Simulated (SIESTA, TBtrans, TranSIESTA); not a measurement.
# 7 atomic layers of GaAs(001), As-terminated, between Au(100) leads (relaxed at zero bias, lead layers held): electron transport, part 3 of 4

A study of how the conductance of 7 atomic layers of GaAs(001), As-terminated, between Au(100) leads (relaxed at zero bias, lead layers held) changes with the level of theory. The current runs along the third cell vector; the first and last atoms are layers of the leads.

SIESTA 5.4.2, TranSIESTA 5.4.2 and TBtrans 5.4.2; PBE, numerical atomic orbitals (DZP), PseudoDojo norm-conserving files converted to PSML; other levels are named step by step (the session's first sound run).

So far, transmission at the Fermi level: step 5 (transmission at zero bias) 0.263. Also open channels of the lead: step 5 1.92.

**7. Transmission at zero bias, case periodic cell**

This step: PBE, numerical atomic orbitals (DZP), PseudoDojo norm-conserving files converted to PSML; Hamiltonian of the periodic cell between leads' self-energies (TBtrans 5.4.2).

The input, TBT.fdf:

```
TS.Voltage 0 eV
TBT.HS DEV.TSHS
%block TBT.k
  12 0 0 0.0
  0 12 0 0.0
  0 0 1 0.0
%endblock TBT.k
%block TBT.Contour.line
  from -0.62 eV to 0.62 eV
  delta 0.04 eV
  method mid-rule
%endblock TBT.Contour.line
TBT.T.Bulk true
TBT.DOS.Gf true
TBT.T.Eig 0
TBT.Elecs.Eta 0.0001 eV
%include DEV.fdf
```

Run with:

```sh
$ OMP_NUM_THREADS=1 mpirun -n 4 tbtrans TBT.fdf > periodic.tbt0.out
```

Output:

```text
[set-up: chosen lines alone; mixer, timer, moment and ruler lines and repeats of a warning are left out throughout]
                           *  WELCOME TO TBtrans  *
reinit: Reading from file TBT.fdf
reinit: System Label: DEV
tbt: Number of transport k-points = 74
tbt: Electronic temperature (reference)             =  300.0000 K
tbt: No applied bias
tbt:           >> Electrodes <<
tbt: >> Left
tbt:   Chemical shift                               =    0.000000 eV
tbt:   Electronic temperature                       =  300.000000 K
[...]
tbt:   Electronic temperature                       =  300.000000 K
tbt:   Electrode self-energy imaginary Eta          =  0.1000E-03 eV
ts:              >> TBtrans contour <<
 Left principal cell is perfect!
 Right principal cell is perfect!
Region (17): [A]-device
  [ 9 -- 25 ]
  [ 1 -- 8 ]
  [ 9 -- 14 ]
  [ 26 -- 33 ]
  [ 19 -- 25 ]
Region (4): [TRI] device region
tbt: [memory] sum of electrode and sparse: 10.764 MB
tbt: Estimated file size of DEV.TBT.nc: 5.461 MB
[...]
Currents (ensure entire Fermi function window):
Left -> Right, V [V] / I [A]:  0.00000     V /  0.00000     A
Left -> Right, V [V] / P [W]:  0.00000     V /  0.00000     W
```

Elapsed: 3.8 min, on 4 MPI ranks of Arm Neoverse V1, shared host; peak memory 0.22 GiB.

One spin. Table of transmission by energy, zero at the Fermi level:

```csv
energy (eV),transmission
-0.600,0.206
-0.480,0.178
-0.320,0.209
-0.200,0.221
-0.080,0.249
0.000,0.268
0.040,0.307
0.080,0.290
0.200,0.285
0.240,0.300
0.320,0.288
0.440,0.332
0.480,0.326
0.600,0.326
```

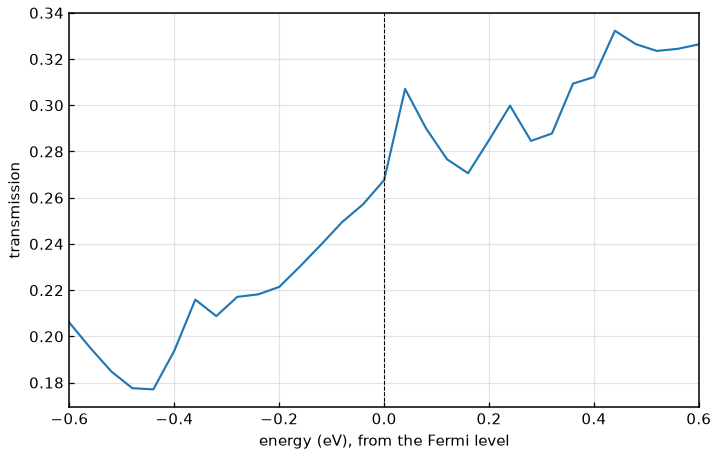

Transmission, plotted against energy.

The conductance is 0.274 G0, 2.0 % over that of the case PBE, DZP. Per area that is a resistance of 0.00819 Ω µm², or 7.02 fΩ m² once the contact resistance of the lead's 1.916 channels (thermal mean) is taken off.

**8. The junction at zero bias, case basis SZP, periodic cell**

This step: PBE, numerical atomic orbitals (SZP), PseudoDojo norm-conserving files converted to PSML; periodic run of the junction (SIESTA 5.4.2).

Changed here: basis SZP, periodic cell. A smaller basis is cheaper as a rule and a larger one more complete; the conductance shows what that is worth. The electrode was run again at this level first.

The input, DEV.fdf:

```
SystemLabel DEV
NumberOfAtoms 33
NumberOfSpecies 3
%block ChemicalSpeciesLabel
  1 79 Au
  2 33 As
  3 31 Ga
%endblock ChemicalSpeciesLabel
LatticeConstant 1.0 Ang
%block LatticeVectors
  4.170000 0.000000 0.000000
  0.000000 4.170000 0.000000
  0.000000 0.000000 36.652226
%endblock LatticeVectors
AtomicCoordinatesFormat Ang
%block AtomicCoordinatesAndAtomicSpecies
  0.000000 0.000000 1.042500 1
  2.085000 2.085000 1.042500 1
  2.085000 0.000000 3.127500 1
  0.000000 2.085000 3.127500 1
  0.000000 0.000000 5.212500 1
  2.085000 2.085000 5.212500 1
  2.085000 0.000000 7.297500 1
  0.000000 2.085000 7.297500 1
  -0.000000 -0.000000 9.332277 1
  2.085000 2.085000 9.313864 1
  2.085000 -0.000000 11.237288 1
  -0.000000 2.085000 11.513153 1
  0.000000 0.000000 13.114879 2
  2.085000 0.000000 14.536814 3
  2.085000 2.085000 15.907311 2
  0.000000 2.085000 17.283593 3
  0.000000 0.000000 18.660816 2
  2.085000 0.000000 20.031206 3
  2.085000 2.085000 21.454201 2
  2.085000 0.000000 23.343605 1
  -0.000000 2.085000 23.053852 1
  0.000000 -0.000000 25.270543 1
  2.085000 2.085000 25.255397 1
  2.085000 0.000000 27.304929 1
  0.000000 2.085000 27.308312 1
  0.000000 0.000000 29.354726 1
  2.085000 2.085000 29.354726 1
  2.085000 0.000000 31.439726 1
  0.000000 2.085000 31.439726 1
  0.000000 0.000000 33.524726 1
  2.085000 2.085000 33.524726 1
  2.085000 0.000000 35.609726 1
  0.000000 2.085000 35.609726 1
%endblock AtomicCoordinatesAndAtomicSpecies
XC.Functional GGA
XC.Authors PBE
PAO.BasisSize SZP
PAO.EnergyShift 0.01 Ry
PAO.SplitNorm 0.15
Mesh.Cutoff 300 Ry
ElectronicTemperature 300 K
Spin non-polarized
MaxSCFIterations 200
SCF.MustConverge true
SCF.DM.Tolerance 0.0001
SCF.H.Tolerance 0.001 eV
SCF.Mixer.Method Pulay
SCF.Mixer.Weight 0.05
SCF.Mixer.History 10
WriteMullikenPop 1
%block kgrid.MonkhorstPack
  6 0 0 0.0
  0 6 0 0.0
  0 0 2 0.0
%endblock kgrid.MonkhorstPack
%block TS.Elecs
  Left
  Right
%endblock TS.Elecs
%block TS.Elec.Left
  HS ELEC.TSHS
  DM-init bulk
  chemical-potential Left
  semi-inf-direction -A3
  electrode-position 1
  bulk true
  Eta 0.0001 eV
  Out-of-core true
  tbt.Out-of-core false
%endblock TS.Elec.Left
%block TS.Elec.Right
  HS ELEC.TSHS
  DM-init bulk
  chemical-potential Right
  semi-inf-direction +A3
  electrode-position end -1
  bulk true
  Eta 0.0001 eV
  Out-of-core true
  tbt.Out-of-core false
%endblock TS.Elec.Right
%block TS.ChemPots
  Left
  Right
%endblock TS.ChemPots
%block TS.ChemPot.Left
  mu V/2
  contour.eq
    begin
      C-Left
      T-Left
    end
%endblock TS.ChemPot.Left
%block TS.Contour.C-Left
  part circle
  from -130.0 eV + V/2 to -10 kT + V/2
  points 40
  method g-legendre
%endblock TS.Contour.C-Left
%block TS.Contour.T-Left
  part tail
  from prev to inf
  points 10
  method g-fermi
%endblock TS.Contour.T-Left
%block TS.ChemPot.Right
  mu -V/2
  contour.eq
    begin
      C-Right
      T-Right
    end
%endblock TS.ChemPot.Right
%block TS.Contour.C-Right
  part circle
  from -130.0 eV - V/2 to -10 kT - V/2
  points 40
  method g-legendre
%endblock TS.Contour.C-Right
%block TS.Contour.T-Right
  part tail
  from prev to inf
  points 10
  method g-fermi
%endblock TS.Contour.T-Right
TS.Elecs.Neglect.Principal true
TS.Contours.Eq.Pole 2.5 eV
%block TS.Contours.nEq
  neq
%endblock TS.Contours.nEq
%block TS.Contour.nEq.neq
  part line
  from -|V|/2 - 5 kT to |V|/2 + 5 kT
  delta 0.02 eV
  method mid-rule
%endblock TS.Contour.nEq.neq
Diag.ParallelOverK true
SaveElectrostaticPotential true
DM.UseSaveDM true
SolutionMethod diagon
TS.HS.Save true
```

Run with:

```sh
$ OMP_NUM_THREADS=1 mpirun -n 4 siesta DEV.fdf > szp.scf0.out
```

Output:

```text
[...]
initatomlists: Number of atoms, orbitals, and projectors:     33   436   776
siesta: k-grid: Number of k-points = 46
Attempting to read DM from file... Failed...
InitMesh: MESH = 48 x 48 x 384 = 884736
[...]
iscf     Eharris(eV)        E_KS(eV)     FreeEng(eV)     dDmax    Ef(eV) dHmax(eV)
[...]
scf:   26  -122585.446709  -122585.446709  -122585.474417  0.000030 -2.077792  0.001699
   scf:   27  -122585.446709  -122585.446709  -122585.474417  0.000015 -2.077818  0.001390
   scf:   28  -122585.446707  -122585.446708  -122585.474417  0.000017 -2.077858  0.001190
   scf:   29  -122585.446707  -122585.446707  -122585.474417  0.000039 -2.077900  0.000519
[...]
SCF Convergence by DM+H criterion
max |DM_out - DM_in|         :     0.0000388357
max |H_out - H_in|      (eV) :     0.0005185736
SCF cycle converged after 29 iterations
siesta:         Total = -122585.446707
siesta:         Fermi =      -2.077900
Job completed
```

Elapsed: 2.6 min, on 4 MPI ranks; peak memory 1.2 GiB.

Counted from each run's Fermi level, the end layer's on-site energies lie 0.023 eV from those of the bulk electrode, a small step on average. The largest force on an atom between the electrode layers is 0.60 eV/Å.

**9. Transmission at zero bias, case basis SZP, periodic cell**

This step: PBE, numerical atomic orbitals (SZP), PseudoDojo norm-conserving files converted to PSML; Hamiltonian of the periodic cell between leads' self-energies (TBtrans 5.4.2).

TBT.fdf is that of step 7.

Run with:

```sh
$ OMP_NUM_THREADS=1 mpirun -n 4 tbtrans TBT.fdf > szp.tbt0.out
```

Output:

```text
[set-up: chosen lines alone; mixer, timer, moment and ruler lines and repeats of a warning are left out throughout]
                           *  WELCOME TO TBtrans  *
reinit: Reading from file TBT.fdf
reinit: System Label: DEV
tbt: Number of transport k-points = 74
tbt: Electronic temperature (reference)             =  300.0000 K
tbt: No applied bias
tbt:           >> Electrodes <<
tbt: >> Left
tbt:   Chemical shift                               =    0.000000 eV
tbt:   Electronic temperature                       =  300.000000 K
[...]
tbt:   Electronic temperature                       =  300.000000 K
tbt:   Electrode self-energy imaginary Eta          =  0.1000E-03 eV
ts:              >> TBtrans contour <<
 Left principal cell is perfect!
 Right principal cell is perfect!
Region (17): [A]-device
  [ 9 -- 25 ]
  [ 1 -- 8 ]
  [ 9 -- 14 ]
  [ 26 -- 33 ]
  [ 19 -- 25 ]
Region (4): [TRI] device region
tbt: [memory] sum of electrode and sparse: 6.701 MB
tbt: Estimated file size of DEV.TBT.nc: 3.850 MB
[...]
Currents (ensure entire Fermi function window):
Left -> Right, V [V] / I [A]:  0.00000     V /  0.00000     A
Left -> Right, V [V] / P [W]:  0.00000     V /  0.00000     W
```

Wall time 79 s (4 MPI ranks); peak memory 0.2 GiB.

One spin. The transmission by energy, zero at the Fermi level:

```csv
energy (eV),transmission
-0.600,0.196
-0.480,0.166
-0.320,0.200
-0.200,0.210
-0.080,0.236
0.000,0.255
0.040,0.283
0.080,0.255
0.200,0.270
0.320,0.257
0.440,0.309
0.480,0.309
0.600,0.308
```

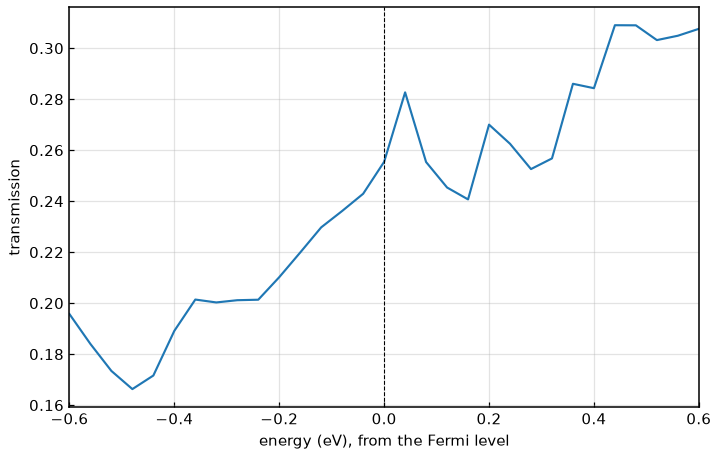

Transmission against energy.

The conductance is 0.256 G0, 4.5 % under that of the case PBE, DZP. Per area that is a resistance of 0.00875 Ω µm², or 7.56 fΩ m² once the contact resistance of the lead's 1.885 channels (thermal mean) is taken off.

**10. The junction at zero bias, case functional LDA, periodic cell**

This step: LDA, numerical atomic orbitals (DZP), PseudoDojo norm-conserving files converted to PSML; periodic run of the junction (SIESTA 5.4.2).

Changed here: functional LDA, periodic cell. The functional moves the levels of the channel against the Fermi level. The electrode was run again at this level first.

Changes to DEV.fdf since step 8:

```diff
@@ -50,5 +50,5 @@
 %endblock AtomicCoordinatesAndAtomicSpecies
-XC.Functional GGA
-XC.Authors PBE
-PAO.BasisSize SZP
+XC.Functional LDA
+XC.Authors PW92
+PAO.BasisSize DZP
 PAO.EnergyShift 0.01 Ry
```

Run with:

```sh
$ OMP_NUM_THREADS=1 mpirun -n 4 siesta DEV.fdf > lda.scf0.out
```

Output:

```text
[...]
initatomlists: Number of atoms, orbitals, and projectors:     33   620   776
siesta: k-grid: Number of k-points = 46
Attempting to read DM from file... Failed...
InitMesh: MESH = 48 x 48 x 384 = 884736
[...]
iscf     Eharris(eV)        E_KS(eV)     FreeEng(eV)     dDmax    Ef(eV) dHmax(eV)
[...]
scf:   25  -122120.741620  -122120.741620  -122120.769146  0.000088 -2.474864  0.001809
   scf:   26  -122120.741621  -122120.741621  -122120.769146  0.000029 -2.474922  0.001810
   scf:   27  -122120.741622  -122120.741621  -122120.769146  0.000026 -2.474952  0.001318
   scf:   28  -122120.741622  -122120.741622  -122120.769146  0.000025 -2.474962  0.000515
[...]
SCF Convergence by DM+H criterion
max |DM_out - DM_in|         :     0.0000251495
max |H_out - H_in|      (eV) :     0.0005145437
SCF cycle converged after 28 iterations
siesta:         Total = -122120.741622
siesta:         Fermi =      -2.474962
Job completed
```

It took 5.8 min on 4 MPI ranks; peak memory 1.4 GiB.

Counted from each run's Fermi level, the end layer's on-site energies lie 0.022 eV from those of the bulk electrode, a small step on average. The largest force on an atom between the electrode layers is 0.42 eV/Å.

**11. T(E) at 0 V, case functional LDA, periodic cell**

This step: LDA, numerical atomic orbitals (DZP), PseudoDojo norm-conserving files converted to PSML; Hamiltonian of the periodic cell between leads' self-energies (TBtrans 5.4.2).

TBT.fdf is that of step 9.

Run with:

```sh
$ OMP_NUM_THREADS=1 mpirun -n 4 tbtrans TBT.fdf > lda.tbt0.out
```

Output:

```text
[set-up: chosen lines alone; mixer, timer, moment and ruler lines and repeats of a warning are left out throughout]
                           *  WELCOME TO TBtrans  *
reinit: Reading from file TBT.fdf
reinit: System Label: DEV
tbt: Number of transport k-points = 74
tbt: Electronic temperature (reference)             =  300.0000 K
tbt: No applied bias
tbt:           >> Electrodes <<
tbt: >> Left
tbt:   Chemical shift                               =    0.000000 eV
tbt:   Electronic temperature                       =  300.000000 K
[...]
tbt:   Chemical shift                               =    0.000000 eV
tbt:   Electronic temperature                       =  300.000000 K
tbt:   Electrode self-energy imaginary Eta          =  0.1000E-03 eV
ts:              >> TBtrans contour <<
 Left principal cell is perfect!
 Right principal cell is perfect!
Region (17): [A]-device
  [ 9 -- 25 ]
  [ 1 -- 8 ]
  [ 9 -- 14 ]
  [ 26 -- 33 ]
Region (4): [TRI] device region
tbt: [memory] sum of electrode and sparse: 10.761 MB
tbt: Estimated file size of DEV.TBT.nc: 5.461 MB
[...]
Currents (ensure entire Fermi function window):
Left -> Right, V [V] / I [A]:  0.00000     V /  0.00000     A
Left -> Right, V [V] / P [W]:  0.00000     V /  0.00000     W
```

Wall time 3.8 min (4 MPI ranks); peak memory 0.22 GiB.

One spin. The transmission by energy, zero at the Fermi level:

```csv
energy (eV),transmission
-0.600,0.225
-0.520,0.204
-0.400,0.221
-0.320,0.231
-0.240,0.248
-0.120,0.272
-0.040,0.289
0.000,0.296
0.040,0.316
0.080,0.336
0.120,0.321
0.240,0.352
0.320,0.318
0.400,0.331
0.520,0.345
0.600,0.350
```

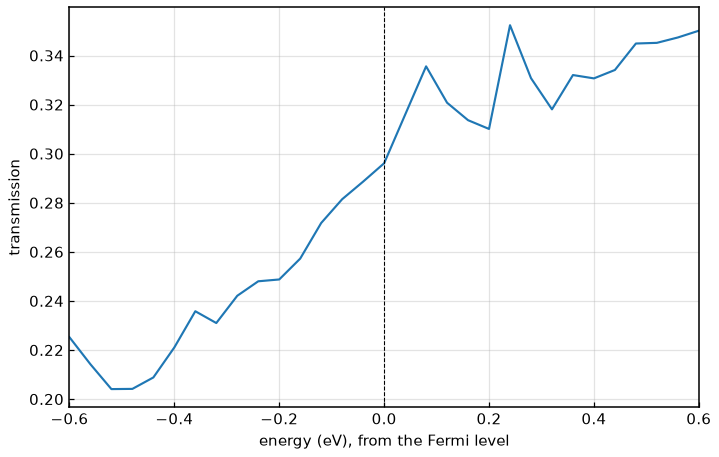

Transmission, plotted against energy.

The conductance is 0.301 G0, 12 % over that of the case PBE, DZP. Per area that is a resistance of 0.00747 Ω µm², or 6.29 fΩ m² once the contact resistance of the lead's 1.908 channels (thermal mean) is taken off.

**12. Self-consistent junction, 0 V**

This step: PBE, numerical atomic orbitals (DZP), PseudoDojo norm-conserving files converted to PSML; periodic run of the junction (SIESTA 5.4.2).

 The transverse mesh named in this case acts in the transmission step alone.

Changes to DEV.fdf since step 10:

```diff
@@ -50,4 +50,4 @@
 %endblock AtomicCoordinatesAndAtomicSpecies
-XC.Functional LDA
-XC.Authors PW92
+XC.Functional GGA
+XC.Authors PBE
 PAO.BasisSize DZP
```

Run with:

```sh
$ OMP_NUM_THREADS=1 mpirun -n 4 siesta DEV.fdf > dense.scf0.out
```

Output:

```text
[...]
initatomlists: Number of atoms, orbitals, and projectors:     33   620   776
siesta: k-grid: Number of k-points = 46
Attempting to read DM from file... Failed...
InitMesh: MESH = 48 x 48 x 384 = 884736
[...]
iscf     Eharris(eV)        E_KS(eV)     FreeEng(eV)     dDmax    Ef(eV) dHmax(eV)
[...]
scf:   27  -122598.768282  -122598.768282  -122598.795424  0.000068 -2.090004  0.002534
   scf:   28  -122598.768280  -122598.768281  -122598.795425  0.000122 -2.090090  0.001064
   scf:   29  -122598.768280  -122598.768281  -122598.795425  0.000024 -2.090121  0.001125
   scf:   30  -122598.768280  -122598.768280  -122598.795425  0.000017 -2.090176  0.000697
[...]
SCF Convergence by DM+H criterion
max |DM_out - DM_in|         :     0.0000171306
max |H_out - H_in|      (eV) :     0.0006968441
SCF cycle converged after 30 iterations
siesta:         Total = -122598.768280
siesta:         Fermi =      -2.090176
Job completed
```

It took 6.1 min on 4 MPI ranks; peak memory 1.4 GiB.

Counted from each run's Fermi level, the end layer's on-site energies lie 0.021 eV from those of the bulk electrode, a small step on average.

(Part 3 of 4 ends here.)

[Logs are printed without paths, hosts, clocks, repeated set-up lines and the standing remarks that a program may print on its own settings, such as how far it seeks lower states.]

[Hosts, paths, dates, database ids (printed as entryN), source tags and the programs' standing remarks are cut or masked in the printed files.]

[The hand estimate by Mott's formula is printed only where it lies within 25 % of the full integral.]
